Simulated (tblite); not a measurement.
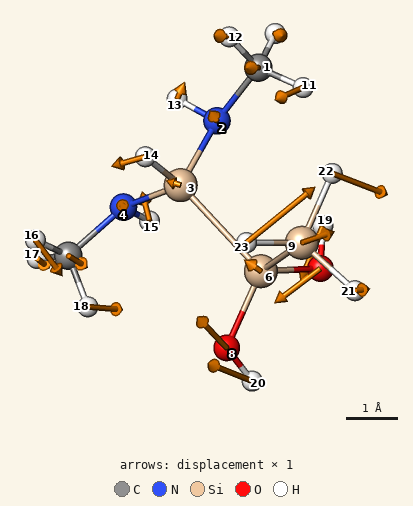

A relaxation of C$_{2}$H$_{14}$N$_{2}$O$_{2}$Si$_{3}$. The starting structure is drawn; orange arrows show the displacements, at their true length. The two geometries are superimposed by the best rigid fit.

Style: ball-and-stick. Shown at a tilt.

These are results of GFN2-xTB geometry optimisation, gas phase in tblite 0.8.0, not measurements. 

What did the optimiser do to the structure, and how much energy did it gain?

An H atom moves most after the best rigid fit: 1.81 Å. By element the largest moves are H 1.81 Å, O 1.34 Å, Si 0.87 Å, C 0.74 Å, N 0.38 Å. Among the contacts that change: Si–Si 2.363 → 2.315 Å, N–Si 1.704 → 1.732 Å, C–N 1.470 → 1.443 Å, H–Si 1.494 → 1.469 Å. Among the angles between lasting bonds that change: Si–Si–Si 102.9° → 123.1°, Si–N–H 104.1° → 115.1°, Si–N–H 107.7° → 117.3°. Among other motions, groups turn about Si–Si by about 50°, O–Si by about 35°, N–Si by about 25°. The energy falls by 53.7 kJ/mol in 237 geometry steps. Cost: 5 s on 1 thread of Arm Neoverse N1, with other jobs on the host.
